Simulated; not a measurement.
# Al on Al(111): molecular dynamics

Purpose: to see how the atoms of the slab or sheet move when hot. The start is relaxed first. Runs: 300 steps of 2 fs at constant energy, with velocities drawn for 1800 K; 300 steps of 2 fs under a Langevin thermostat at 1800 K. The slab cell is 2×3, 3 layers thick, and the adsorbate is set down on it by hand.

All numbers below are computed with an electronic-structure code (DFT LDA, plane waves, PAW, scalar-relativistic, no spin polarisation).

### Step 1. The structure to begin with

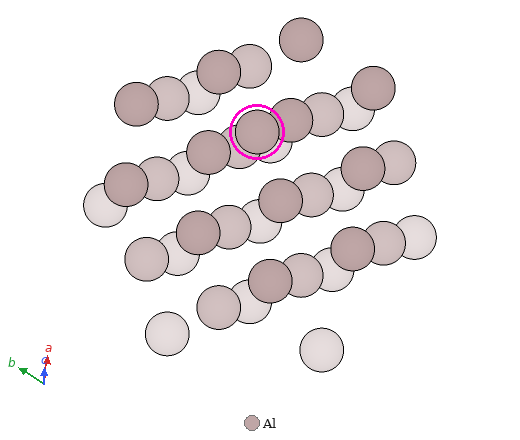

Start, viewed from above, slightly tilted; aluminium light grey. Each atom of the cell is drawn once, at one copy chosen for all pictures, so bonds across the cell's faces may be missing, with copies of the slab's atoms added to fill out the patch; deeper layers are paler. Ringed: Al19.

Its coordinates follow in the input file.

### Step 2. Relaxing the start

The input, input.yaml:

```yaml
crystal:
  lattice:
    - [5.727565, 0.0, 0.0]
    - [4.295674, 7.440325, 0.0]
    - [0.0, 0.0, 15.676537]
  atoms:
    - { symbol: Al, position: [0.1666667, 0.1111111, 0.0637896] }
    - { symbol: Al, position: [0.6666667, 0.1111111, 0.0637896] }
    - { symbol: Al, position: [0.1666667, 0.4444444, 0.0637896] }
    - { symbol: Al, position: [0.6666667, 0.4444444, 0.0637896] }
    - { symbol: Al, position: [0.1666667, 0.7777778, 0.0637896] }
    - { symbol: Al, position: [0.6666667, 0.7777778, 0.0637896] }
    - { symbol: Al, position: [-0.1666667, 0.2222222, 0.2129468] }
    - { symbol: Al, position: [0.3333333, 0.2222222, 0.2129468] }
    - { symbol: Al, position: [-0.1666667, 0.5555556, 0.2129468] }
    - { symbol: Al, position: [0.3333333, 0.5555556, 0.2129468] }
    - { symbol: Al, position: [-0.1666667, 0.8888889, 0.2129468] }
    - { symbol: Al, position: [0.3333333, 0.8888889, 0.2129468] }
    - { symbol: Al, position: [0.0, 0.0, 0.362104] }
    - { symbol: Al, position: [0.5, 0.0, 0.362104] }
    - { symbol: Al, position: [0.0, 0.3333333, 0.362104] }
    - { symbol: Al, position: [0.5, 0.3333333, 0.362104] }
    - { symbol: Al, position: [0.0, 0.6666667, 0.362104] }
    - { symbol: Al, position: [0.5, 0.6666667, 0.362104] }
    - { symbol: Al, position: [0.1557515, 0.7893055, 0.4839422] }
basis:
  ecutwfc: 420.0
kpoints:
  mp_grid: { grid: [2, 2, 1] }
hamiltonian:
  xc: lda
  pseudopotentials: { kind: paw, paw: { folder: soft_1 } }
scf:
  occupations: { method: fermi_dirac, width: 0.1 }
  lower_state_search: "off"
relax:
  f_tol: 0.08
  max_steps: 25
  adjacent_minimum: "off"
  constraints: [{ sites: [0, 1, 2, 3, 4, 5] }]
output:
  write_density: true
  write_potential: true
  elf: true
  volumetric_format: npy
```

The run is started by

```sh
dft run input.yaml --threads 1 --pin off --max-ram 3072MiB --backend cpu --events-out ev --progress --plain --runs-dir out
```

What it wrote, cut to the lines that bear on the results:

```text
Warning: <dir> the record states the generating functional pbe (its physics header spells it `PBE`), which answers neither for hamiltonian.xc's functional nor for the lda family's — results may be inconsistent (PPs are generated against a specific XC)
Warning: RAYON_NUM_THREADS=1 ignored (pool sized by the plan → 1); use --threads N
[...]
Pseudopotentials: kind: paw
Pseudopotential: Al, paw, valence charge 3, recommended cutoff 420 eV (normal), <dir>
Functional definition: SPW92
[...]
Crystal: 19 atoms, lattice volume = 668.055 Å³
Basis set: ecut = 420 eV, 13083 PW (Γ)
Bands: 48, of which v1, the nominal top of the filled ones, is band 29 counted from 1 (28 counted from 0)
Symmetry: 1 space group operations
Space group: P1 (ITA 1), of the structure as read, at distance tolerance 8.7e-5 Å
k-points: 4
[...]
SCF iter   1: F=—  HF=-9741.679288 eV  |F-HF|=—  |Δ(HF+E_count)|=         —  Δρ=2.00e-2  dr2=2.35e1  ethr=3.10e-3  ⟨swp⟩=9.8  Hψ=1207  notcnv=0  defer=1
[...]
relax step   1: F+E_penalty+E_count = -9737.84931035 eV  Δ(F+E_penalty+E_count) = +0.000e0 eV  max|allowed force component| = 1.131e0 eV/Å  Δτ_max = 0.0000 Å  (7 SCF iters, dr2 threshold 1.00e-4 eV, accepted)
[...]
relax step   7: F+E_penalty+E_count = -9738.05744008 eV  Δ(F+E_penalty+E_count) = -2.225e-2 eV  max|allowed force component| = 1.199e-1 eV/Å  Δτ_max = 0.1948 Å  (6 SCF iters, accepted)
[...]
relax step   8: F+E_penalty+E_count = -9738.08616434 eV  Δ(F+E_penalty+E_count) = -2.872e-2 eV  max|allowed force component| = 1.002e-1 eV/Å  Δτ_max = 0.1939 Å  (4 SCF iters, dr2 threshold 1.44e-5 eV, accepted)
```

### Step 3. More of the same log: start relaxed

Output, continued:

```text
preconditioner: auto → LDOS  [metal: Δε(μ)=0.123 eV  Ē_g=6.007 eV  σ=0.100 eV  W_gap=0.30  n_scr=66 (ndim 8)  ℏωp=10.8 eV  f_vac=0.353  D(μ)=9.28/eV (n_scr^D=46)  β→1.0]
relax step   9: F+E_penalty+E_count = -9738.10292709 eV  Δ(F+E_penalty+E_count) = -1.676e-2 eV  max|allowed force component| = 7.464e-2 eV/Å  Δτ_max = 0.1945 Å  (5 SCF iters, dr2 threshold 7.01e-6 eV, accepted)
preconditioner: auto → LDOS  [metal: Δε(μ)=0.117 eV  Ē_g=6.005 eV  σ=0.100 eV  W_gap=0.29  n_scr=66 (ndim 8)  ℏωp=10.8 eV  f_vac=0.353  D(μ)=9.35/eV (n_scr^D=46)  β→1.0]
relax step  10: F+E_penalty+E_count = -9738.10292809 eV  Δ(F+E_penalty+E_count) = -9.950e-7 eV  max|allowed force component| = 7.498e-2 eV/Å  Δτ_max = 0.0000 Å  (3 SCF iters, accepted)
NSCF: frozen V_eff on 4 k-points
the band table was solved once a step of the walk had ended and its energy, with any forces and stress, was formed, with the checks that follow a solve (1249 applications of the Hamiltonian). They found nothing against the state; the energy, forces and stress were not computed again (output.eigenvalues in the input reference)
WARN: The output density's exchange-correlation potential varies sharply where the density is thin. Do not read a vacuum level from v_tot or v_xc, or from such a field of the output density. On a cell that repeats whose density bears no net charge and no dipole along the vacuum's axis use v_es (v_loc + v_h of the components); under efield.dipole_correction with no amplitude use v_es + v_field, which holds any external_charges[].barrier, or the levels of the report's work_function block, which leave it out; under a non-zero efield.amplitude the vacuum is tilted and has no level; on a cell that repeats and bears such a dipole with no correction it is tilted too, and efield.dipole_correction with no amplitude gives each side of its ramp a level where efield: is served; in a cell that repeats whose density bears a net charge (total_charge, or a fill off its count) it is curved and has none; of a slab under crystal.periodic whose density bears no net charge use v_es, which has a level on each side, short of where the two are joined; of another it falls or rises all the way out and has none; of a slab beside external_charges read slab_vacuum_level instead, which it has where they leave it neutral. The grid or the basis barely resolves most such structure, and the values can differ between equally converged runs; as a rule a tighter scf.convergence.dr2_threshold does not remove it. Where the density itself ripples (under the LDA too) a higher basis.ecutwfc lessens it. The files hold the spikes' plane waves up to the density's cutoff. Files: v_tot_of_output_density and the like, and their columns of v_z.tsv (output.write_potential); v_xc_of_output_density and the like, and their columns of v_comp_z.tsv (output.write_potential_components). Measured: with its Gaussian average of σ = 0.25 Å subtracted twice, the exchange-correlation potential is over 0.1 eV at 34 of the grid points where the equally averaged density (valence and model cores) is under 1e-3 e/Å³, and 0.168 eV at the most among them, at an averaged density of 7.6e-6 e/Å³. The input density's (outcome.potential() and, of a run that writes arrays, v_tot and v_xc) is over 0.1 eV, so measured, at 36 points of its own thin density, 0.168 eV at the most. See output.write_potential in the manual, Limitations
Free energy (F): -9738.102928 eV
Harris-Foulkes:  -9738.102928 eV  (|F-HF|=3.35e-8)
Internal energy: -9737.785283 eV  (E = F + TS)
E sigma→0 (E₀):  -9737.944105 eV
Entropy (-TS):   -0.317645 eV (-16.718 meV/atom)
Fermi energy:    1.282169 eV
--- Per-component energies (eV) ---
  E_band       = -147.029623
  E_kinetic    = 406.916339
  E_local      = -4786.158285  (includes V_loc(G=0)·N_el)
  E_nonlocal   = 206.043656
[...]
  E_hartree    = 2319.860317
  E_xc         = -695.838883
  E_vxc        = -541.079216  (∫ρ·V_xc dr)
  E_paw        = -8458.422506  (= ΣΔE_a)
  E_vpaw       = -72.472632  (= ΣTr[D̂ρ^β])
  E_aug_tail   = -0.000071  (compensation charges beyond the density's cutoff)
  E_ewald      = 1268.755535
  E_core_change = 1.058615  (= ΣΔE_core)
  E_smearing   = -0.317645  (= −TS)
  E_closure    = -0.000000  (closes the sum)
  Σ components = -9738.102928   (vs F -9738.102928, Δ=0.00e0)
--- Forces (eV/Å), atoms counted from 1 ---
  atom   1  Al    -0.12801877    -0.01154098     0.04483817
  atom   2  Al     0.05992777    -0.04803747     0.01671888
  atom   3  Al     0.04878264    -0.06815387     0.08223507
  atom   4  Al    -0.03980277     0.04402450    -0.05514000
  atom   5  Al     0.12808220     0.07669806    -0.04499550
  atom   6  Al    -0.11136729     0.03129293    -0.01681652
  atom   7  Al     0.00786001    -0.00824431     0.00686766
  atom   8  Al     0.00137287    -0.01280795    -0.00593109
  atom   9  Al     0.00679426    -0.01076080    -0.02098402
  atom  10  Al    -0.00228179    -0.00835656    -0.00697501
  atom  11  Al    -0.01204688    -0.00152151    -0.01239700
  atom  12  Al    -0.00305087     0.00698085     0.00726160
  atom  13  Al     0.00702999    -0.02662121     0.06051840
  atom  14  Al     0.07498298     0.04617577    -0.07136313
  atom  15  Al    -0.01614278    -0.01213676    -0.00137045
  atom  16  Al     0.00818392     0.00207970    -0.00109259
  atom  17  Al     0.00608528    -0.00987570     0.01159386
  atom  18  Al    -0.01135465     0.01215217     0.01417719
  atom  19  Al    -0.02502198    -0.00135220    -0.00714373
  max |Σ_I F_I| component: 1.41e-5 eV/Å
--- Band table (eV) ---
  k-point 0: bands = ["-9.0310", "-7.4741", "-6.4276", "-6.3781", "-5.2506", "-4.8503", "-4.7500", "-4.4751", "-4.4267", "-3.2521", "-3.1569", "-3.0812", "-2.9408", "-2.7000", "-2.3333", "-1.9662", "-1.7614", "-1.4175", "-0.9041", "-0.7620", "-0.5642", "-0.2998", "-0.0115", "0.3010", "0.7019", "0.8934", "0.9362", "0.9518", "1.0940", "1.1494", "1.4725", "2.2036", "2.3105", "2.4920", "2.5521", "2.7962", "2.9456", "3.1918", "3.4328", "3.4965", "3.6393", "3.7638", "3.8903", "4.2509", "4.6643", "4.7293", "4.7550", "5.0272"]
  k-point 1: bands = ["-8.4362", "-8.2970", "-6.8502", "-6.7965", "-4.7256", "-4.4765", "-4.4198", "-4.1770", "-3.2495", "-3.1789", "-3.1684", "-3.1430", "-2.9404", "-2.9259", "-2.2473", "-1.8651", "-1.7355", "-1.4320", "-1.3810", "-1.0589", "-0.8111", "-0.7779", "-0.4254", "-0.2520", "0.3739", "0.4947", "0.6364", "0.8554", "1.0417", "1.1170", "1.1600", "2.1311", "2.1674", "2.5950", "2.9674", "3.0075", "3.0280", "3.2510", "3.4149", "3.6017", "3.6951", "3.8003", "3.9241", "4.5263", "4.7810", "4.8076", "5.1456", "5.2260"]
  k-point 2: bands = ["-7.5789", "-7.5294", "-6.9359", "-6.8217", "-6.0767", "-5.9512", "-5.4078", "-5.2808", "-3.9915", "-3.3916", "-3.0169", "-3.0141", "-2.9277", "-2.7848", "-1.7073", "-1.5499", "-1.1655", "-1.1234", "-1.0196", "-0.4614", "-0.0634", "0.0112", "0.3938", "0.4311", "0.6185", "0.6702", "1.0109", "1.0480", "1.3449", "2.1297", "2.2848", "2.5302", "2.6044", "2.6833", "2.8121", "3.0433", "3.2724", "3.5315", "3.7470", "3.8677", "3.9304", "4.0848", "4.1085", "4.1913", "4.4138", "4.8057", "4.8474", "5.1913"]
  k-point 3: bands = ["-7.9311", "-7.8179", "-6.4134", "-6.2439", "-5.9377", "-5.8903", "-4.7160", "-4.6447", "-4.5138", "-4.3285", "-3.9768", "-3.7263", "-3.1018", "-3.0671", "-2.2219", "-1.8936", "-1.2595", "-0.8621", "-0.5915", "-0.5080", "0.4055", "0.6892", "0.9753", "0.9982", "1.0979", "1.2275", "1.4423", "1.6606", "1.8124", "1.8320", "2.3070", "2.3624", "2.5257", "2.7181", "2.8796", "2.9669", "3.1690", "3.1980", "3.4108", "3.4689", "3.5616", "4.1524", "4.4427", "4.6804", "4.9234", "5.0372", "5.1730", "5.2120"]
--- Relaxed structure (10 steps of the walk, 10 accepted, 0 SCFs on fresh bases) ---
  F+E_penalty+E_count = -9738.10292809 eV   max|allowed force component| = 7.498e-2 eV/Å
  atoms:
    - { symbol: Al, position: [0.16666669999999995, 0.11111110000000002, 0.0637896] }
    - { symbol: Al, position: [0.6666667, 0.11111110000000002, 0.0637896] }
    - { symbol: Al, position: [0.16666669999999995, 0.4444444000000001, 0.0637896] }
    - { symbol: Al, position: [0.6666667, 0.4444444000000001, 0.0637896] }
    - { symbol: Al, position: [0.16666669999999983, 0.7777778000000001, 0.0637896] }
    - { symbol: Al, position: [0.6666666999999998, 0.7777778000000001, 0.0637896] }
    - { symbol: Al, position: [-0.1659379579229699, 0.2210142307284558, 0.21138833572873583] }
    - { symbol: Al, position: [0.33561414174319426, 0.2171549866829746, 0.2132969960187781] }
    - { symbol: Al, position: [-0.15408601226824448, 0.5442391348575956, 0.21245192032885202] }
    - { symbol: Al, position: [0.34532688517270305, 0.5466663871834846, 0.213755521824438] }
    - { symbol: Al, position: [-0.1685326847469713, 0.8812902770472545, 0.21598545176525244] }
    - { symbol: Al, position: [0.3290570804198888, 0.8801339852245684, 0.21653771210339254] }
    - { symbol: Al, position: [-0.0498369804759507, 0.020610210759891685, 0.3557850095056956] }
    - { symbol: Al, position: [0.485053336852369, -0.016319230610162078, 0.3739469614899704] }
    - { symbol: Al, position: [0.01707678747176336, 0.3235181344938813, 0.35786854754315245] }
    - { symbol: Al, position: [0.4928215343565847, 0.3260788537893044, 0.3596847982213958] }
    - { symbol: Al, position: [0.03305538004277003, 0.661477786286867, 0.37259281482153567] }
    - { symbol: Al, position: [0.5553928769672751, 0.6275109880907748, 0.3575990368078865] }
    - { symbol: Al, position: [0.26209618502321574, 0.8333794633306797, 0.4804284108903389] }
```

Wall time 18 s (1 thread of AMD EPYC 9R45 (Zen 5), shared host); peak memory 0.69 GiB.

Step by step:

| step | energy from step 1 (eV/cell) | largest force component (eV/Å) |
| --- | --- | --- |
| 1 | 0.0000 | 1.1315 |
| 2 | -0.1469 | 0.2743 |
| 3 | -0.1595 | 0.1282 |
| 4 | -0.1725 | 0.0391 |
| 5 | -0.1751 | 0.0266 |
| 6 | -0.1859 | 0.0773 |
| 7 | -0.2081 | 0.1199 |
| 8 | -0.2369 | 0.1002 |
| 9 | -0.2536 | 0.0746 |
| 10 | -0.2536 | 0.0750 |

Step 1 is the start. Step 10 solves the same geometry again. 6 atoms are held fixed.

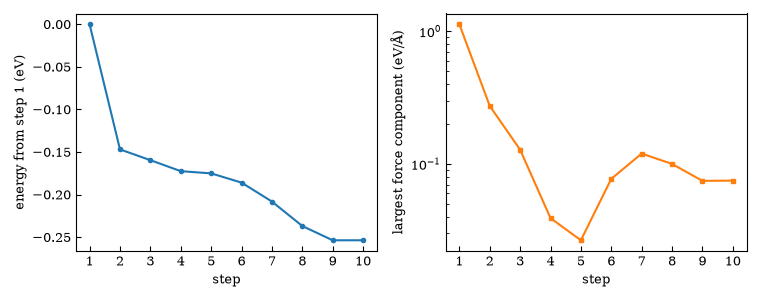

How energy and force went from step to step.

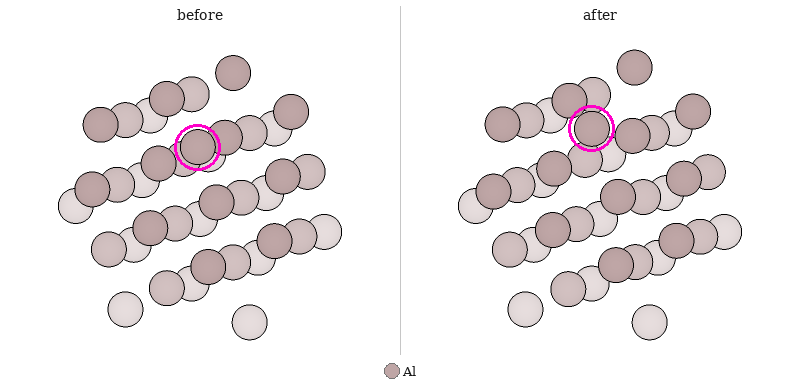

The structure before (left) and after (right), drawn at the same scale. Each atom of the cell is drawn once, at one copy chosen for all pictures, so bonds across the cell's faces may be missing, with copies of the slab's atoms added to fill out the patch; deeper layers are paler.

The atom that moved most is Al19, by 0.86 Å.

### Step 4. Run 1

300 steps of 2 fs at constant energy, with velocities drawn for 1800 K, from the relaxed start.

The input, input.yaml:

```yaml
crystal:
  lattice:
    - [5.727565, 0.0, 0.0]
    - [4.295674, 7.440325, 0.0]
    - [0.0, 0.0, 15.676537]
  atoms:
    - { symbol: Al, position: [0.1666667, 0.1111111, 0.0637896] }
    - { symbol: Al, position: [0.6666667, 0.1111111, 0.0637896] }
    - { symbol: Al, position: [0.1666667, 0.4444444, 0.0637896] }
    - { symbol: Al, position: [0.6666667, 0.4444444, 0.0637896] }
    - { symbol: Al, position: [0.1666667, 0.7777778, 0.0637896] }
    - { symbol: Al, position: [0.6666667, 0.7777778, 0.0637896] }
    - { symbol: Al, position: [-0.16593796, 0.22101423, 0.21138834] }
    - { symbol: Al, position: [0.33561414, 0.21715499, 0.213297] }
    - { symbol: Al, position: [-0.15408601, 0.54423913, 0.21245192] }
    - { symbol: Al, position: [0.34532689, 0.54666639, 0.21375552] }
    - { symbol: Al, position: [-0.16853268, 0.88129028, 0.21598545] }
    - { symbol: Al, position: [0.32905708, 0.88013399, 0.21653771] }
    - { symbol: Al, position: [-0.04983698, 0.02061021, 0.35578501] }
    - { symbol: Al, position: [0.48505334, -0.01631923, 0.37394696] }
    - { symbol: Al, position: [0.01707679, 0.32351813, 0.35786855] }
    - { symbol: Al, position: [0.49282153, 0.32607885, 0.3596848] }
    - { symbol: Al, position: [0.03305538, 0.66147779, 0.37259281] }
    - { symbol: Al, position: [0.55539288, 0.62751099, 0.35759904] }
    - { symbol: Al, position: [0.26209619, 0.83337946, 0.48042841] }
basis:
  ecutwfc: 420.0
kpoints:
  mp_grid: { grid: [2, 2, 1] }
hamiltonian:
  xc: lda
  pseudopotentials: { kind: paw, paw: { folder: soft_1 } }
scf:
  occupations: { method: fermi_dirac, width: 0.1 }
  lower_state_search: "off"
md:
  timestep: 2
  n_steps: 300
  ensemble: nve
  temperature: 1800.0
  initial_velocities: maxwell_boltzmann
  seed: 663392
  constraints: [{ sites: [0, 1, 2, 3, 4, 5] }]
```

The run is started by

```sh
dft run input.yaml --threads 1 --pin off --max-ram 3072MiB --backend cpu --events-out ev --progress --plain --runs-dir out
```

What it wrote, cut to the lines that bear on the results:

```text
Warning: md: disabling space-group detection — thermal motion breaks the input geometry's symmetry, so no spatial operation reduces the k-mesh or symmetrises the density; time reversal is kept, so that k and −k are solved as one point where they differ and the mesh holds both, and exact [...]
Warning: <dir> the record states the generating functional pbe (its physics header spells it `PBE`), which answers neither for hamiltonian.xc's functional nor for the lda family's — results may be inconsistent (PPs are generated against a specific XC)
Warning: RAYON_NUM_THREADS=1 ignored (pool sized by the plan → 1); use --threads N
[...]
[... 1 set-up line as earlier in the session ...]
[...]
md step    14: t =    28.00 fs  T =   875.2 K  F+E_penalty+E_count = -9736.54600688 eV  E_kin = 1.470664 eV  conserved = -9735.07534256 eV  (3 SCF iters)
[...]
md step    21: t =    42.00 fs  T =   851.1 K  F+E_penalty+E_count = -9736.50665279 eV  E_kin = 1.430251 eV  conserved = -9735.07640176 eV  (4 SCF iters)
[...]
md step    28: t =    56.00 fs  T =  1071.6 K  F+E_penalty+E_count = -9736.87785650 eV  E_kin = 1.800666 eV  conserved = -9735.07719097 eV  (3 SCF iters)
md step    29: t =    58.00 fs  T =  1087.2 K  F+E_penalty+E_count = -9736.90414110 eV  E_kin = 1.826977 eV  conserved = -9735.07716424 eV  (2 SCF iters)
md step    30: t =    60.00 fs  T =  1097.7 K  F+E_penalty+E_count = -9736.92166796 eV  E_kin = 1.844540 eV  conserved = -9735.07712782 eV  (7 SCF iters)
```

### Step 5. The log goes on: dynamics from the start

Output, continued, cut to the lines that bear on the results:

```text
md step    31: t =    62.00 fs  T =  1103.1 K  F+E_penalty+E_count = -9736.93064293 eV  E_kin = 1.853554 eV  conserved = -9735.07708909 eV  (3 SCF iters)
[...]
md step    49: t =    98.00 fs  T =   642.6 K  F+E_penalty+E_count = -9736.15552496 eV  E_kin = 1.079781 eV  conserved = -9735.07574355 eV  (2 SCF iters)
[...]
  atom   4  Al     0.22808048    -0.29020844    -0.21447086
  atom   5  Al     0.01454174     0.06232451     0.13234226
  atom   6  Al     0.28258797    -0.37706686    -0.81916120
  atom   7  Al     0.96833232     0.43743706    -0.74777671
  atom   8  Al    -0.42673646    -0.03045922    -0.45946375
[...]
--- MD trajectory: 300 steps, t = 0.0 → 600.0 fs ---
  final state: T = 738.7 K   F+E_penalty+E_count = -9736.31767620 eV   E_kin = 1.241245 eV
  conserved energy: peak-to-peak 3.044e-3 eV (1.602e-4 eV/atom) over 600.0 fs
```

Run time: 6 min. Hardware: 1 thread of AMD EPYC 9R45 (Zen 5), shared host; peak memory 0.75 GiB.

(Continued in part 2 of 3.)
